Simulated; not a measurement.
# Sn adsorbed on Ta: density of states

Sn on a (110) slab of Ta, 4 metal layers, one Sn atom per 2 × 2 cell, in a hollow between four metal atoms. A PBE calculation by the program (a plane-wave cutoff of 420 eV and 8 × 8 × 1 k-points). Curves are smoothed (Gaussian, σ = 0.15 eV).

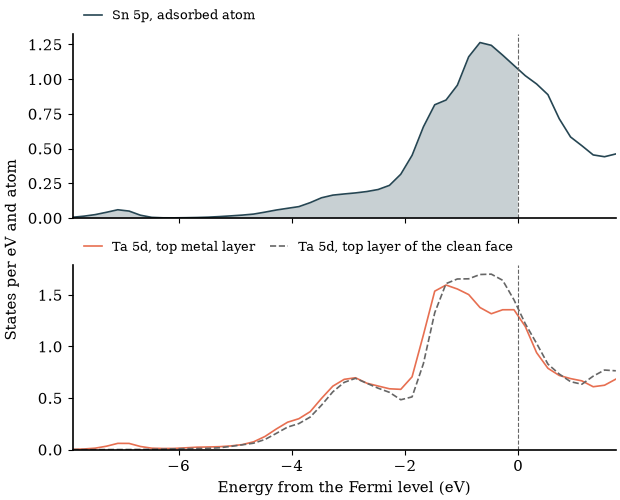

The filled Sn 5p states hold 2.4 electrons and peak at −0.7 eV. Counted from −7.9 eV up, the filled Ta 5d states of the top metal layer are centred at −1.7 eV, against −1.5 eV without Sn.

The run has no spin–orbit coupling, which matters for Ta and Sn.

Run times and hardware (PBE, cutoff 420 eV), all on 8 threads of Arm Neoverse V1, shared host:

| run | formula | atoms | k-mesh | wall time |
| --- | --- | --- | --- | --- |
| relaxation of atoms and DOS | Ta | 4 | 16×16×1 | 18 s |
| SCF, states at listed k-points, fields at the nuclei and DOS | Ta16Sn | 17 | 8×8×1 | 2.4 min |
